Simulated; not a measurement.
# How the magnetic order of one Mn layer on Ir(001) melts

One layer of Mn on Ir(001), with two substrate layers in the cell. Classical Heisenberg spins (768 of them), simulated by Monte Carlo with exchange couplings computed with PBE.

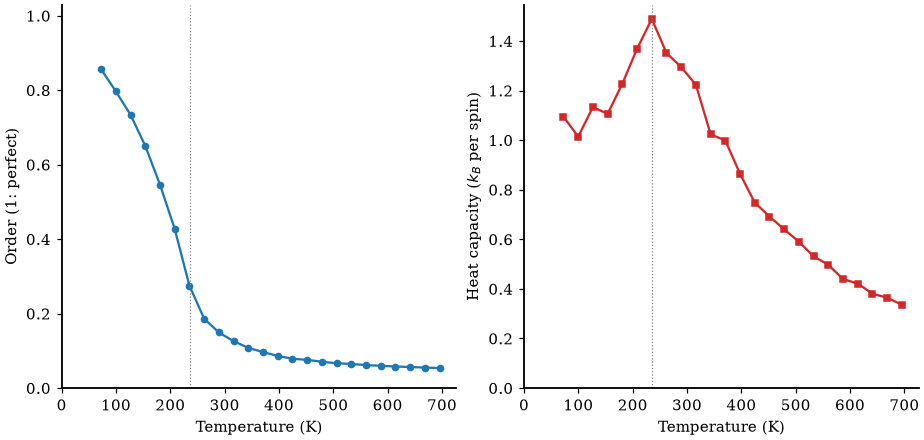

The heat capacity peaks near 236 K, where the antiferromagnetic order breaks down; the grid of temperatures makes this uncertain by some 27 K. Mean-field theory with the same couplings puts the transition at 612 K, about 160 % higher, because it leaves out the fluctuations of neighbouring spins. Couplings and temperature belong to the order that was computed; the real material may order differently. Above the peak a little order remains because the simulated piece of crystal is finite, and the scatter of the points is statistical. Towards low temperature the heat capacity tends to one k_B per spin, not to zero: the spins are classical vectors. An easy axis is included, which keeps the order of thin layers alive above zero temperature.

This is a model film: the layers stand at the distances of touching spheres on the lattice of the substrate and weren't relaxed.

Run time: 7.7 min on 4 threads of Arm Neoverse V1, shared host (SCF, exchange couplings and bands, from a saved state, PBE, spin-polarised, MnIr2, 6 atoms, k-mesh 6×12×1, cutoff 420 eV). The earlier runs whose files it reads are not counted.
